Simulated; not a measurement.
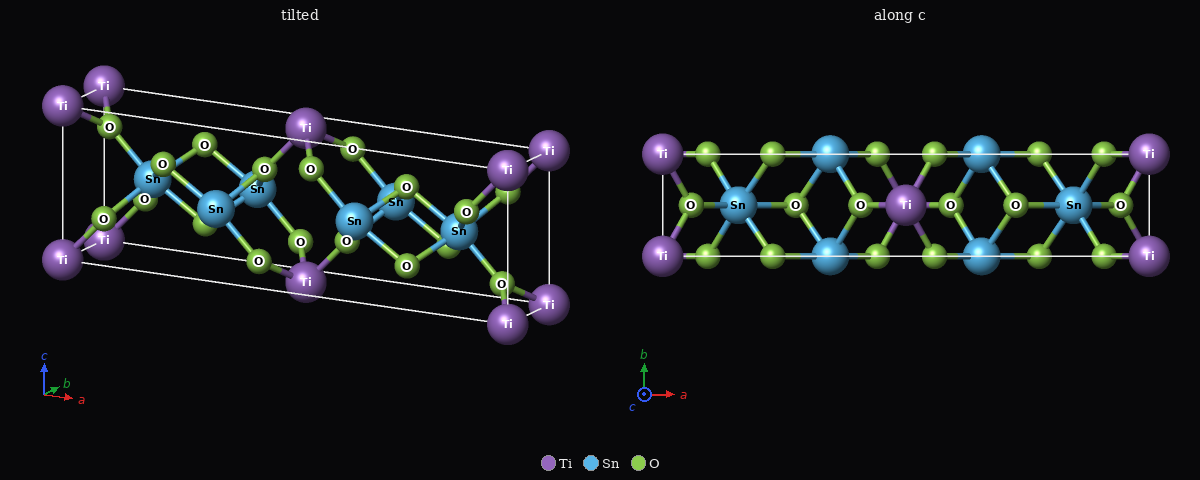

A ball-and-stick picture of a crystal structure, seen slightly off an axis and along the c axis. The parallelepiped is the conventional unit cell.

TiSn$_{2}$O$_{6}$, space group C2/m (No. 12), a = 14.939 Å, b = 3.136 Å, c = 4.827 Å, α = 90.00°, β = 92.75°, γ = 90.00°. Its origin is a structure type filled with these elements by a generator (whether the compound takes this form wasn't checked). Earlier steps of the study may have refined or changed the cell and positions. It was run through an electronic-structure code as a DFT input.

This one geometry was computed with an electronic-structure code (DFT, plane waves, PAW) at three levels of theory: r2SCAN, PBE+U (U_eff = 4.00 eV on Ti d) and PBE.

> Which level gives the highest pressure at this volume, and what does that say about its equilibrium volume?

Highest: PBE+U (U_eff = 4.00 eV on Ti d) (0.8 GPa), which points to the largest equilibrium volume. Lowest, with the smallest volume: r2SCAN (-6.6 GPa). Levels within 0.5 GPa of each other can't be told apart.

> How does the band gap change with the level of theory?

PBE: a gap of 1.89 eV, indirect; PBE+U (U_eff = 4.00 eV on Ti d): a gap of 2.18 eV, indirect; r2SCAN: a gap of 2.32 eV, indirect.

> Collect the results in a table.

| level | cutoff (eV) | k-mesh of the run's cell | gap (eV) | pressure (GPa) |
| --- | --- | --- | --- | --- |
| r2SCAN | 500 | 10×10×6 | 2.32 | -6.6 |
| PBE+U (U_eff = 4.00 eV on Ti d) | 420 | 10×10×6 | 2.18 | 0.8 |
| PBE | 420 | 10×10×6 | 1.89 | 0.0 |

Gaps are taken on the k-mesh, the band path or extra points of each run.

Wall times with 9 atoms in the input: PBE single point, 74 s; PBE+U single point, 92 s; r2SCAN single point, 2.3 min. They ran on 4 threads of Intel Xeon Platinum 8375C (Ice Lake). Launch command: `dft run input.yaml --threads 4 --pin off --max-ram 8192MiB --backend cpu --events-out ev --progress --plain --runs-dir out`. Each time covers all that its run computed. The hosts were shared with other jobs. The program was a development build.
